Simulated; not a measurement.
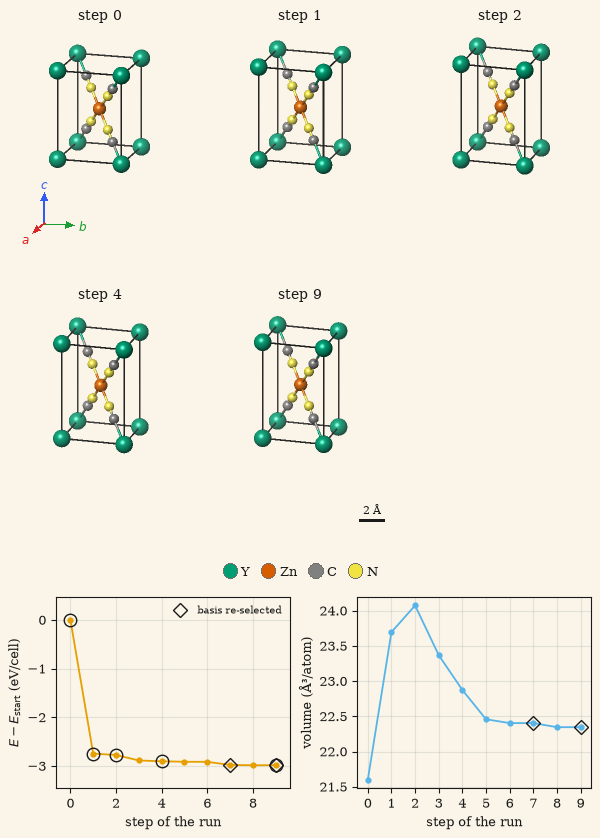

Frames of a relaxation of crystalline YZnC4N4 (a generated structure, set up in Cmmm) (coarse preliminary run), marked on the history of the run. The picture is a ball-and-stick view of the cell of the calculation, seen slightly off an axis.

Computed with DFT PBE, scalar-relativistic, plane waves, PAW. Set-up: plane-wave cutoff 420 eV; k-point mesh 4 × 4 × 4; occupations gaussian; smearing width 0.1 eV; no spin polarisation; cell and atoms relaxed; force threshold 0.04 eV/Å; at most 70 steps.

> Describe the path.

The largest moves relative to the cell, 0.20 Å, are those of C atoms. Largest moves by element: C 0.20 Å, N 0.12 Å. Y and Zn stay in place. Cell: a = b 5.378 → 5.269 Å (−2.0 %), c 7.472 → 8.103 Å (+8.4 %), γ 92.0° → 83.3°. Volume +3.5 %. Among the contacts that change: N–Y 3.276 → 3.623 Å, C–Y 2.106 → 2.452 Å, N–Zn 2.008 → 2.025 Å. Bond angles that change, for instance: Y–C–N 180.0° → 177.5°, Zn–N–C 180.0° → 178.0°. The space group stays Cmmm (No. 65). After 7 accepted moves (9 points after the start) the energy has fallen by 2.983 eV per cell of the calculation. Largest force component: 3 eV/Å at the start, 0.022 eV/Å at the end. Pressure: 12.61 GPa at the start and 0.04 GPa at the end. At 2 points the geometry stayed and the basis and grid were re-selected for the new cell (energy shift of 64.3 meV per cell of the calculation at most each time). The run took 63 s on 1 thread of Intel(R) Xeon(R) 6975P-C (Granite Rapids), on a shared host, peak memory 0.56 GiB. Energy changes below include the shifts from bases selected anew. From step 0 to 1: C atoms move most (0.17 Å), volume +9.7 %, energy −2.745 eV per cell of the calculation. From step 1 to 2: C atoms move most (0.03 Å), volume +1.6 %, energy −28.3 meV per cell of the calculation. From step 2 to 4: C atoms move most (0.02 Å), volume −5.0 %, energy −0.129 eV per cell of the calculation. From step 4 to 9: N atoms move most (0.02 Å), volume −2.3 %, energy −80.2 meV per cell of the calculation.

```tsv
step	E − E(0), meV/atom	largest force component, eV/Å	pressure, GPa	volume, Å³/atom	note
0	0.00	3.0255	12.61	21.599	
1	-274.49	0.2115	2.28	23.696	
2	-277.32	1.1690	-3.17	24.075	
3	-288.55	0.1239	-0.47	23.369	
4	-290.24	0.0485	-0.01	22.874	
5	-291.23	0.0591	0.08	22.458	
6	-291.37	0.0148	0.01	22.404	
7	-297.80	0.0207	0.36	22.404	same geometry, new basis
8	-298.35	0.0218	0.04	22.346	
9	-298.25	0.0220	0.04	22.346	same geometry, new basis
```
